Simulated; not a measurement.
# Single-point calculation of ThTe

- system: ThTe (Pm-3m, 2 atoms in the cell)
- method: DFT PBE, scalar-relativistic, plane waves, PAW, no spin polarisation

It belongs to a series of runs on one base structure; here: volume 28.479 Å³/atom. Figures and captions count atoms from 1; the log counts them from 0 in places.

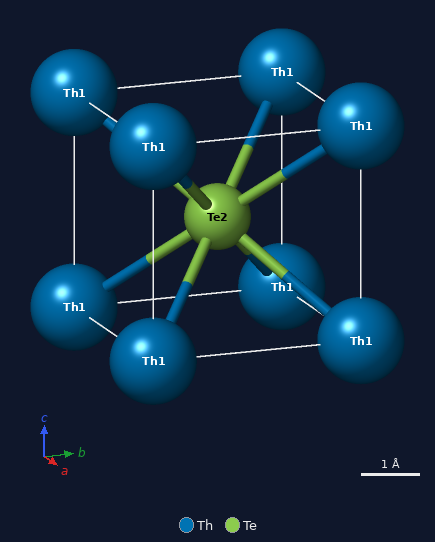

The structure as given in the input (ball-and-stick view of the cell of the calculation, seen slightly off an axis; atoms are numbered from 1 in the order of the input).

Input file:
```yaml
crystal:
  lattice:
    - [3.8475582849, 0.0, 0.0]
    - [0.0, 3.8475582849, 0.0]
    - [0.0, 0.0, 3.8475582849]
  atoms:
    - { symbol: Th, position: [0.0, 0.0, 0.0] }
    - { symbol: Te, position: [0.5, 0.5, 0.5] }
basis:
  ecutwfc: 420
  ecutrho_ratio: 4
kpoints:
  mp_grid: { grid: [6, 6, 6] }
hamiltonian:
  xc: pbe
scf:
  occupations: { method: gaussian, width: 0.05 }
output:
  forces: true
  stress: true
  eigenvalues: true
```

Log:
```
Engine: dft, x86_64-unknown-linux-gnu
Pseudopotentials: kind: paw
Pseudopotential: Th, paw, valence charge 12, recommended cutoff 420 eV (normal), Th.paw
Pseudopotential: Te, paw, valence charge 16, recommended cutoff 420 eV (normal), Te.paw
Functional definition: PBE
  parameter kappa = 0.804
  parameter beta = 0.06672455060314922
  exchange = pbe_x(kappa = kappa, mu = beta*pi^2/3)
  correlation = pbe_c(beta = beta)
Crystal: 2 atoms, lattice volume = 56.958 Å³
Basis set: ecut = 420 eV, 1141 PW (Γ), exchange–correlation on 54×54×54 points (8 copies of the dense FFT grid, shifted against one another)
Bands: 18, of which v1, the nominal top of the filled ones, is band 14 counted from 1 (13 counted from 0)
Symmetry: 48 space group operations
Space group: Pm-3m (ITA 221), of the structure as read, at distance tolerance 3.8e-5 Å
k-points: 20 of 216
Non-local potential: Th, projectors of the file, l = 0: 3, l = 1: 2, l = 2: 2, l = 3: 3
Non-local potential: Te, projectors of the file, l = 0: 2, l = 1: 2, l = 2: 2, l = 3: 2
PAW form: soft (Blöchl's): semilocal exchange-correlation on the pseudo side does not see the compensation charge
PAW one-centre angular grid: Th, 590 points (default); XC on 64 Gauss nodes
PAW one-centre angular grid: Te, 590 points (default); XC on 64 Gauss nodes
Initial density: superposition of atomic densities (neutral atoms: chi_scale 0, normalization atom), corrected by the library's trained network
Initial wavefunctions: pseudopotential atomic-orbital guess
Functional: x = pbe(κ = 0.804, μ = 0.2195149727645171), c = pbe(β = 0.06672455060314922)
SCF iter   1: F=—  HF=-20215.865127 eV  |F-HF|=—  |Δ(HF+E_count)|=         —  Δρ=6.15e-3  dr2=1.95e-2  ethr=1.77e-3  ⟨swp⟩=5.5  Hψ=1629  notcnv=0
preconditioner: auto → Resta (q_TF=auto, 2.424 Å⁻¹)  ε∞=4.2  [insulator: Δε(μ)=0.543 eV  Ē_g=10.999 eV  σ=0.050 eV  W_gap=1.00  n_scr=18 (ndim 8)  ℏωp=19.7 eV  f_vac=0.000  D(μ)=0.00/eV (n_scr^D=0)  ε∞_Penn≈4.2]
SCF iter   2: F=—  HF=-20215.861412 eV  |F-HF|=—  |Δ(HF+E_count)|=   3.72e-3  Δρ=3.37e-3  dr2=5.74e-3  ethr=6.96e-5  ⟨swp⟩=2.3  Hψ=755  notcnv=0  defer=4
SCF iter   3: F=—  HF=-20215.860543 eV  |F-HF|=—  |Δ(HF+E_count)|=   8.69e-4  Δρ=5.30e-4  dr2=1.48e-4  ethr=2.05e-5  ⟨swp⟩=2.3  Hψ=616  notcnv=0  defer=4
SCF iter   4: F=—  HF=-20215.860526 eV  |F-HF|=—  |Δ(HF+E_count)|=   1.73e-5  Δρ=1.61e-4  dr2=1.40e-5  ethr=5.29e-7  ⟨swp⟩=2.0  Hψ=606  notcnv=0  defer=4
SCF iter   5: F=—  HF=-20215.860555 eV  |F-HF|=—  |Δ(HF+E_count)|=   2.90e-5  Δρ=3.64e-5  dr2=3.94e-7  ethr=5.01e-8  ⟨swp⟩=2.0  Hψ=476  notcnv=0  defer=4
SCF iter   6: F=-20215.860555 eV  HF=-20215.860555 eV  |F-HF|=2.63e-8  |Δ(HF+E_count)|=   1.05e-7  Δρ=6.84e-6  dr2=1.84e-8  ethr=3.57e-10  ⟨swp⟩=7.5  Hψ=1910  notcnv=0
SCF 1 converged in 6 iterations: F = -20215.860555 eV  dr2 = 1.84e-8
  greatest PAW one-centre occupation: 0.998 electrons in one spin orbital (limit 2), on the Te atom at site 1 (counted from 0), in its partial waves of l = 2
SCF converged after 6 iterations
Free energy (F): -20215.860555 eV
Harris-Foulkes:  -20215.860555 eV  (|F-HF|=2.63e-8)
Internal energy: -20215.860555 eV  (E = F + TS)
E sigma→0 (E₀):  -20215.860555 eV
Fermi energy:    15.408991 eV
--- Per-component energies (eV) ---
  E_band       = -181.696760
  E_kinetic    = 407.147385
  E_local      = -1364.252020  (includes V_loc(G=0)·N_el)
  E_nonlocal   = -152.296284
  E_hartree    = 819.266557
  E_xc         = -514.186035
  E_vxc        = -283.368837  (∫ρ·V_xc dr)
  E_paw        = -16711.553976  (= ΣΔE_a)
  E_vpaw       = -427.454420  (= ΣTr[D̂ρ^β])
  E_aug_tail   = -0.000170  (compensation charges beyond the density's cutoff)
  E_ewald      = -2699.986012
  E_smearing   = -0.000000  (= −TS)
  E_closure    = 0.000000  (closes the sum)
  Σ components = -20215.860555   (vs F -20215.860555, Δ=0.00e0)
--- Forces (eV/Å), atoms counted from 1 ---
  atom   1  Th    -0.00000000    -0.00000000    -0.00000000
  atom   2  Te     0.00000000    -0.00000000     0.00000000
  max |Σ_I F_I| component: 2.78e-29 eV/Å
--- Stress (GPa, compression-positive) ---
        0.007778       0.000000       0.000000
        0.000000       0.007778       0.000000
        0.000000       0.000000       0.007778
  P = ⅓ Tr σ = 0.0078 GPa (0.078 kbar)
--- Band table (eV; the first three rows and the last of 20) ---
  k-point 0: bands = ["-24.7600", "-22.1111", "-22.1111", "-22.1111", "-22.1069", "-22.1069", "-2.4146", "-2.4146", "-2.4146", "2.3367", "13.3635", "13.3635", "13.4028", "13.4028", "13.4028", "16.7017", "16.7017", "16.7017"]
  k-point 1: bands = ["-24.7520", "-22.1116", "-22.1116", "-22.1110", "-22.1069", "-22.1052", "-2.6848", "-2.3892", "-2.3892", "2.7060", "11.6472", "13.1821", "13.1821", "13.5298", "14.4567", "16.5233", "16.6751", "16.6751"]
  k-point 2: bands = ["-24.7358", "-22.1126", "-22.1126", "-22.1109", "-22.1068", "-22.1017", "-3.1503", "-2.3376", "-2.3376", "3.4747", "9.7565", "12.7442", "12.7442", "13.9675", "15.9299", "16.0386", "16.6979", "16.6979"]
  k-point 19: bands = ["-24.6664", "-22.1151", "-22.1151", "-22.1151", "-22.0961", "-22.0961", "-2.9146", "-2.9146", "-2.9146", "4.2370", "9.6161", "9.6161", "9.6161", "16.7952", "16.7952", "16.7952", "17.3780", "17.3780"]
```

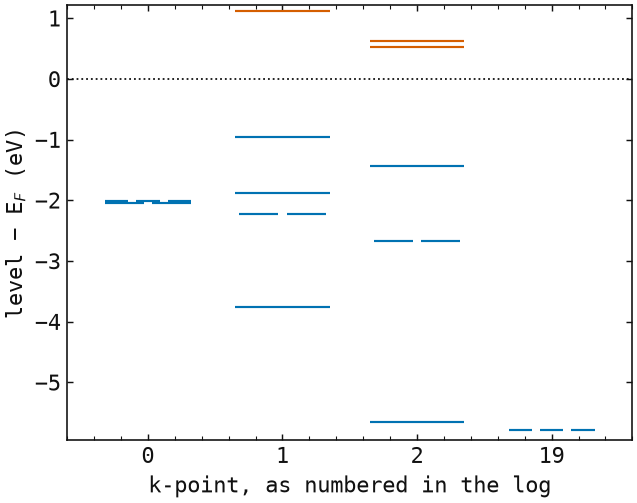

Kohn–Sham levels near the Fermi level (dotted) at the few k-points that the log prints; levels within 0.02 eV of each other stand side by side. The system is metallic on the full mesh.

Summary:

```tsv
quantity	value
outcome	converged
space group (tolerance 0.01 Å)	Pm-3m (221)
electrons treated	28
free energy	−20215.8606 eV
Fermi energy	15.409 eV
gap on the k-point mesh	none (metallic)
pressure	0.01 GPa
largest force (length of the vector)	under 0.001 eV/Å
hardware	2 threads of an x86-64 CPU, shared host
wall time	1.7 s (CPU time 2.6 s)
peak memory	0.36 GiB
```

Remarks:

Spin–orbit coupling is left out, which matters for Th.
